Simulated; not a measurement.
## Two runs on C3H8Si2

System: C3H8Si2, SMILES C=C=C([SiH3])[SiH3].
Method of run A: RKS wB97M-V/def2-SVP.

The geometry comes from this level: PBE0-D4/def2-TZVP. Text and figures count atoms from 1; the logs count them from 0 in places.

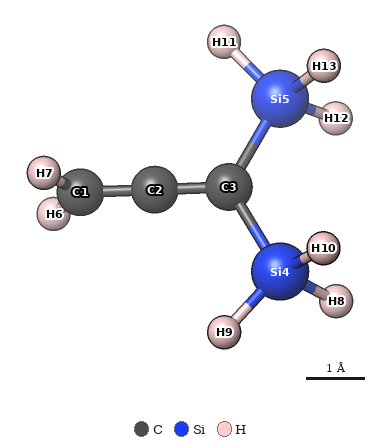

Figure 1. The structure (ball-and-stick view, seen at a tilt; atoms are numbered from 1 in the order of the input). Bond lengths as drawn: C–C 1.30 Å, C–H 1.08 Å, C–Si 1.87 Å and H–Si 1.48 to 1.49 Å.

### Input, run A
```yaml
crystal:
  periodic: [false, false, false]
  atoms:
    - {symbol: C, position_ang: [-1.070923, 2.001217, -1.007728]}
    - {symbol: C, position_ang: [-0.509459, 0.952167, -0.479476]}
    - {symbol: C, position_ang: [0.051933, -0.096545, 0.048521]}
    - {symbol: Si, position_ang: [0.259346, -0.167586, 1.902154]}
    - {symbol: Si, position_ang: [0.619526, -1.473939, -1.076053]}
    - {symbol: H, position_ang: [-2.144039, 2.043591, -1.156067]}
    - {symbol: H, position_ang: [-0.478532, 2.856778, -1.311806]}
    - {symbol: H, position_ang: [-0.450026, -1.358411, 2.441410]}
    - {symbol: H, position_ang: [-0.288100, 1.067006, 2.516156]}
    - {symbol: H, position_ang: [1.700922, -0.305059, 2.241103]}
    - {symbol: H, position_ang: [0.326292, -1.122762, -2.487336]}
    - {symbol: H, position_ang: [-0.076831, -2.737260, -0.713852]}
    - {symbol: H, position_ang: [2.080187, -1.693995, -0.902228]}
basis:
  gaussian: {orbitals: def2-SVP}
hamiltonian: {xc: {name: wB97M-V}}
output: {orbitals: {seedname: orbitals}}
```

Hardware: 4 threads of Arm Neoverse V2, 23 GiB of memory available, shared host.

### Output (run A)
```
Functional definition: wB97M-V
  parameter omega = 0.3/bohr
  parameter cx = 0.15
  parameter cx01 = 1.007
  parameter cx10 = 0.259
  parameter css00 = 0.443
  parameter css04 = -1.437
  parameter css10 = -4.535
  parameter css20 = -3.390
  parameter css43 = 4.278
  parameter cos00 = 1.000
  parameter cos10 = 1.358
  parameter cos20 = 2.924
  parameter cos21 = -8.812
  parameter cos60 = -1.390
  parameter cos61 = 9.142
  parameter b = 6.0
  parameter c = 0.01
  gx(w, u) = 1 - cx + cx01*u + cx10*w
  gss(w, u) = css00 + css04*u^4 + css10*w + css20*w^2 + css43*w^4*u^3
  gos(w, u) = cos00 + cos10*w + (cos20 + cos21*u)*w^2 + (cos60 + cos61*u)*w^6
  exchange = spin_sum(e_x_unif_sr(omega)*gx(b97_w, b97_u_x)) + cx*exact_x_sr(omega) + exact_x_lr(omega)
  correlation = spin_sum(e_c_pw_mod_same_spin*gss(b97_w, b97_u_same))
      + integral(e_c_pw_mod_opposite_spin*gos(b97_w_opposite, b97_u_opposite)) + vv10(b, c)
1330 factors; their error is unknown
394 factors; integrals over basis functions are off by at most 1.0e-5 eV
mean field evaluation 1: about -18981.7705 eV, gradient 3.1e1 eV
mean field evaluation 2: about -18983.3430 eV, gradient 2.0e1 eV
mean field evaluation 4: about -18984.3715 eV, gradient 9.6e-1 eV
mean field evaluation 8: about -18984.4033 eV, gradient 2.2e-1 eV
mean field evaluation 16: about -18984.4034 eV, gradient 2.4e-5 eV
mean field -18984.40336194 eV, -697.6639554604 hartree, gradient 2.4e-5 eV, S^2 0.000000; 0 other end points of the search recorded, 0 dependent functions left out
reference -18984.40341433 eV, -697.6639573858 hartree; 27, 27 occupied and 91, 91 virtual orbitals, 1330 factors
Total energy: -18984.40341433 eV, -697.6639573858 hartree
```

For run B the input was changed thus:
```diff
-  gaussian: {orbitals: def2-SVP}
+  gaussian: {orbitals: "def2-QZVPP.json"}
```

What does this change do to the results?

The total energy of run B is 229.2 kcal/mol lower, which measures the change of settings and not a stability. The LUMO goes from 1.71 to 1.47 eV. The basis functions go from 118 to 551. On the same kind of shared host run B took about 5.5 times as long.

### Output (run B)
```
Functional definition: wB97M-V
  parameter omega = 0.3/bohr
  parameter cx = 0.15
  parameter cx01 = 1.007
  parameter cx10 = 0.259
  parameter css00 = 0.443
  parameter css04 = -1.437
  parameter css10 = -4.535
  parameter css20 = -3.390
  parameter css43 = 4.278
  parameter cos00 = 1.000
  parameter cos10 = 1.358
  parameter cos20 = 2.924
  parameter cos21 = -8.812
  parameter cos60 = -1.390
  parameter cos61 = 9.142
  parameter b = 6.0
  parameter c = 0.01
  gx(w, u) = 1 - cx + cx01*u + cx10*w
  gss(w, u) = css00 + css04*u^4 + css10*w + css20*w^2 + css43*w^4*u^3
  gos(w, u) = cos00 + cos10*w + (cos20 + cos21*u)*w^2 + (cos60 + cos61*u)*w^6
  exchange = spin_sum(e_x_unif_sr(omega)*gx(b97_w, b97_u_x)) + cx*exact_x_sr(omega) + exact_x_lr(omega)
  correlation = spin_sum(e_c_pw_mod_same_spin*gss(b97_w, b97_u_same))
      + integral(e_c_pw_mod_opposite_spin*gos(b97_w_opposite, b97_u_opposite)) + vv10(b, c)
1735 factors; their error is unknown
457 factors; integrals over basis functions are off by at most 9.9e-6 eV
mean field evaluation 1: about -18989.9255 eV, gradient 4.3e1 eV
mean field evaluation 2: about -18992.1088 eV, gradient 3.0e1 eV
mean field evaluation 4: about -18994.3133 eV, gradient 2.3e0 eV
mean field evaluation 8: about -18994.3373 eV, gradient 1.1e-1 eV
mean field evaluation 16: about -18994.3404 eV, gradient 6.4e-5 eV
mean field -18994.34040543 eV, -698.0291350734 hartree, gradient 1.5e-5 eV, S^2 0.000000; 0 other end points of the search recorded, 0 dependent functions left out
reference -18994.34048838 eV, -698.0291381214 hartree; 27, 27 occupied and 524, 524 virtual orbitals, 1735 factors
Total energy: -18994.34048838 eV, -698.0291381214 hartree
```

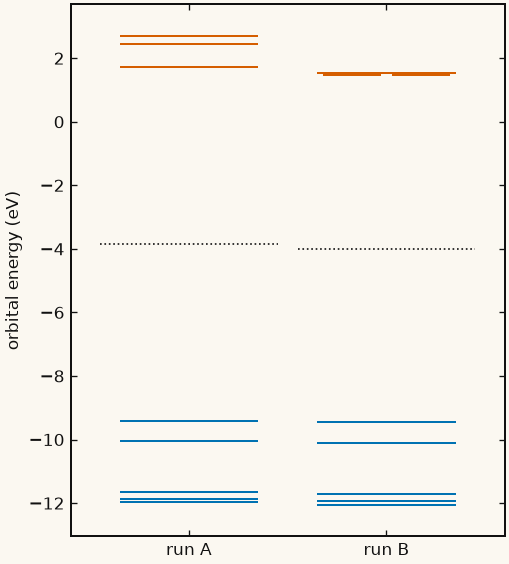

Figure 2. The five highest filled and three lowest empty orbital energies of the two runs; the dotted lines part filled from empty levels. The HOMO–LUMO gap is 11.12 eV in run A and 10.92 eV in run B.

### The two runs side by side

| quantity | run A | run B |
| --- | --- | --- |
| outcome | converged | converged |
| total energy (hartree) | −697.663957 | −698.029138 |
| HOMO (eV) | −9.41 | −9.45 |
| LUMO (eV) | 1.71 | 1.47 |
| basis functions | 118 | 551 |
| wall time (shared host) | 4.7 s | 26 s |
